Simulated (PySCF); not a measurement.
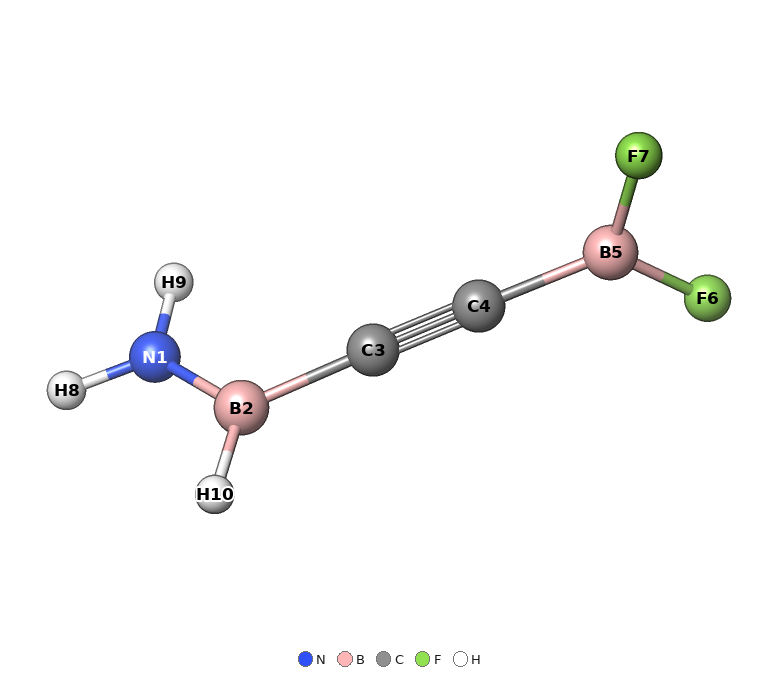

Computed geometry: GFN2-xTB optimisation. No frequency run is at hand to confirm it as a minimum. Level of theory: delta-SCF UKS SCAN, pcX-2 on the ionised atom, pcseg-1 elsewhere, spin-free X2C (PySCF 2.14.0).

Give the core-electron binding energies (to vacuum) of N1 1s, B2 1s, C3 1s, C4 1s, B5 1s, F6 1s.

| atom | level | binding energy (eV) |
| --- | --- | --- |
| N1 | 1s | 405.8 |
| B2 | 1s | 196.3 |
| C3 | 1s | 290.7 |
| C4 | 1s | 290.4 |
| B5 | 1s | 199.5 |
| F6 | 1s | 693.3 |

The geometry is semi-empirical. Around B such bond lengths and angles can be off by a tenth of an ångström or more and by several degrees, and values that hang on the shape move with them.

The PySCF run behind this (10 atoms in its input) took 28 s (wall time) on one thread (processor not recorded).
